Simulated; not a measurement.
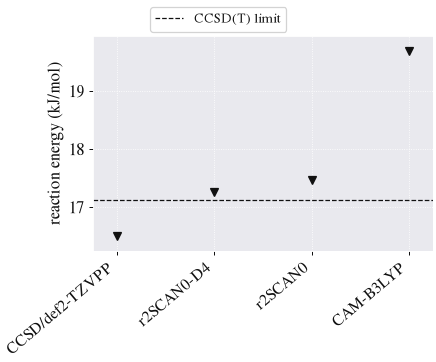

Electronic reaction energy of CH₄OSSn (C[S][Sn][OH]) [singlet] + CH₅F₂NOSn (C[O][Sn]([NH2])([F])[F]) → CH₅NSSn (C[S][Sn][NH2]) [singlet] + CH₄F₂O₂Sn (C[O][Sn]([OH])([F])[F]) (SMILES in brackets) at several levels (functionals in def2-TZVPP unless a basis is named), isolated molecules at PBE0-D4 triple-zeta geometries, minima by their frequencies, no zero-point or thermal terms. The line is frozen-core CCSD(T) at the basis limit (MP2 extrapolated from triple and quadruple zeta, plus CCSD(T) less MP2 in a smaller set). No dispersion term is added to r2SCAN0 and CAM-B3LYP. The distance of CCSD/def2-TZVPP to the limit includes basis error. Core potentials past Kr.

**What range do the values span, the line included?**

From 16.5 kJ/mol (CCSD/def2-TZVPP) to 19.7 kJ/mol (CAM-B3LYP).

**Give the values.**

| level | kJ/mol | less CCSD(T) limit |
| --- | --- | --- |
| CCSD/def2-TZVPP | 16.5 | −0.6 |
| r2SCAN0-D4 | 17.3 | 0.1 |
| r2SCAN0 | 17.5 | 0.4 |
| CAM-B3LYP | 19.7 | 2.6 |
| CCSD(T) limit | 17.1 | 0.0 |

Caveats: outer-core shells are correlated without core-valence functions, which makes the correlated values less sure; spin-orbit coupling is left out, and with Sn it can shift these values; one conformer of each flexible molecule.
